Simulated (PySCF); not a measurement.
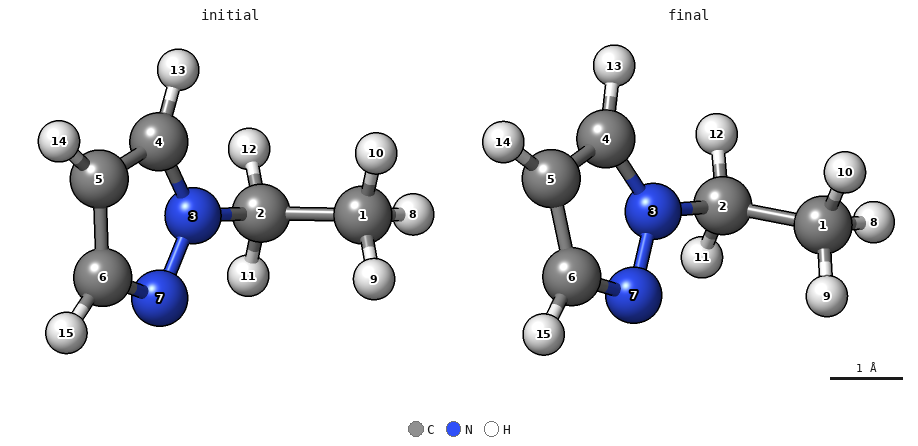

The structure of C$_{5}$H$_{8}$N$_{2}$ before (left) and after (right) a relaxation, at one scale.

Style: ball-and-stick. Shown from a free direction.

The start comes from GFN2-xTB.

Method: PBE0-D3(BJ)/def2-SVP geometry optimisation, gas phase in PySCF 2.14.0, density-fitted response routines. 

Summarise the run.

H13 moves most after the best rigid fit: 0.39 Å. By element the largest moves are H 0.39 Å, N 0.25 Å, C 0.20 Å. Near-neighbour distances that change, for instance: C4–H13 1.072 → 1.088 Å, C1–H10 1.088 → 1.100 Å, C1–C2 1.527 → 1.517 Å, C5–C6 1.401 → 1.411 Å. Among other motions, torsion angles change about C2–N3 by about 20°. Over 9 geometry steps the energy falls by 5.66 kJ/mol. Largest force component: 0.55 eV/Å at the start, 0.015 eV/Å at the end.

Timing: the PBE0-D3(BJ)/def2-SVP geometry optimisation behind this (15 atoms in its input) took 69 s of wall time on one thread (processor not recorded).
